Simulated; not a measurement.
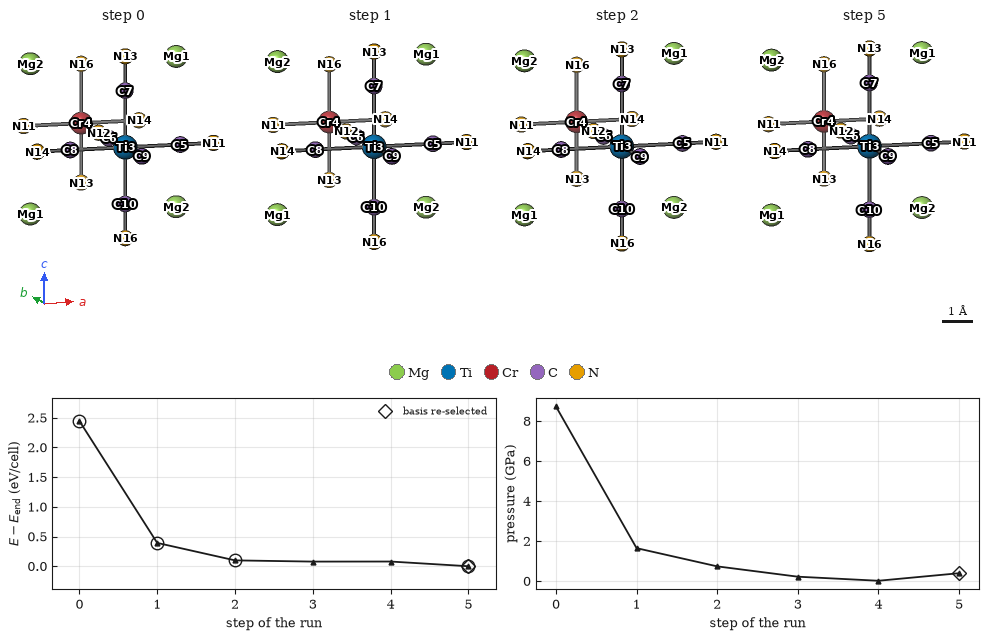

Frames of a relaxation of solid Mg2TiCrC6N6 (a generated structure, set up in Fm-3m) (coarse preliminary run), marked on the history of the run. The picture is a ball-and-stick view of the atoms within 4.2 Å of the atom that moves most (axes of the conventional cell (4 times the calculation's cell)), seen slightly off an axis. Lengths and directions refer to the drawn axes.

All numbers below come from DFT PBE, scalar-relativistic, plane waves, PAW. Settings: plane-wave cutoff 420 eV; k-point mesh 4 × 4 × 4; occupations gaussian; smearing width 0.1 eV; collinear spin; cell and atoms relaxed; force threshold 0.04 eV/Å; at most 70 steps.

Question: Describe the path.

Answer: The largest moves relative to the cell, 0.17 Å, are those of C5, C6, C7, C8, C9 and C10. C6 goes along +b. By element the largest moves are C 0.17 Å, N 0.14 Å. Mg and Cr and Ti stay in place. The drawn cell changes as follows: a = b = c 10.276 → 10.598 Å (+3.1 %); the volume changes by +9.7 %. Some distances before and after: Ti3–C10 1.938 → 2.167 Å, Cr4–N11 2.030 → 1.954 Å, C10–N16 1.170 → 1.178 Å. The space group stays Fm-3m (No. 225). The energy falls by 2.445 eV per cell of the calculation in 4 accepted moves (5 points after the start). Largest force component: 2.4 eV/Å at the start, 0.0091 eV/Å at the end. Pressure: 8.73 GPa at the start and 0.39 GPa at the end. The SCF was repeated once at an unchanged geometry on a basis and grid sized afresh for the cell, which shifted the energy by 79.1 meV per cell of the calculation at most. The program noted that the starting moments weren't kept. Energy changes below include the shifts from bases selected anew. From step 0 to 1: C atoms move most (0.10 Å), volume +5.6 %, energy −2.053 eV per cell of the calculation. From step 1 to 2: C atoms move most (0.05 Å), volume +1.9 %, energy −0.294 eV per cell of the calculation. From step 2 to 5: C atoms move most (0.02 Å), volume +1.9 %, energy −98.6 meV per cell of the calculation.

Time and hardware: the PBE cell relaxation behind this (16 atoms in its input) took 1.7 min on one thread of Intel Xeon Platinum 8559C (Emerald Rapids), with a peak memory of 0.9 GiB. The command was `dft run input.yaml --threads 1 --pin off --max-ram 2560MiB --backend cpu --events-out ev --progress --plain --runs-dir out`. The host was shared with other jobs. The program was a development build.
